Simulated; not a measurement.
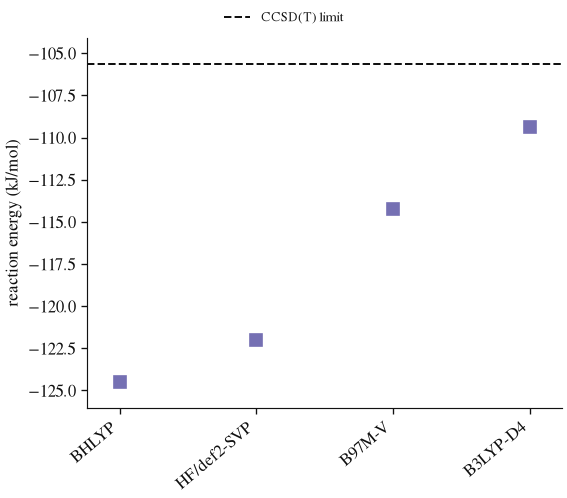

Electronic reaction energy of CH₅ClOSSi (O[SiH](S)CCl) + H₂O (O) → SiH₄SO₂ (O[SiH](O)S) + CH₃Cl (CCl) (SMILES in brackets) at several levels (functionals in def2-TZVPP unless a basis is named), isolated molecules at PBE0-D4 triple-zeta geometries, minima by their frequencies, no zero-point or thermal terms. The line is frozen-core CCSD(T) at the basis limit (MP2 extrapolated from triple and quadruple zeta, plus CCSD(T) less MP2 in a smaller set). No dispersion term is added to BHLYP. The distance of HF/def2-SVP to the limit includes basis error.

What range do the values span, the line included?

From −124.5 kJ/mol (BHLYP) to −105.6 kJ/mol (CCSD(T) limit).

What do zero-point energy and temperature add?

Zero-point change 4.5 kJ/mol; at 298.15 K and 1 bar the CCSD(T) limit plus thermal terms gives an enthalpy of reaction of −103.7 and a free energy of −106.4 kJ/mol (harmonic PBE0-D4 modes, ideal gas).

Known limits of this run: one conformer of each flexible molecule.
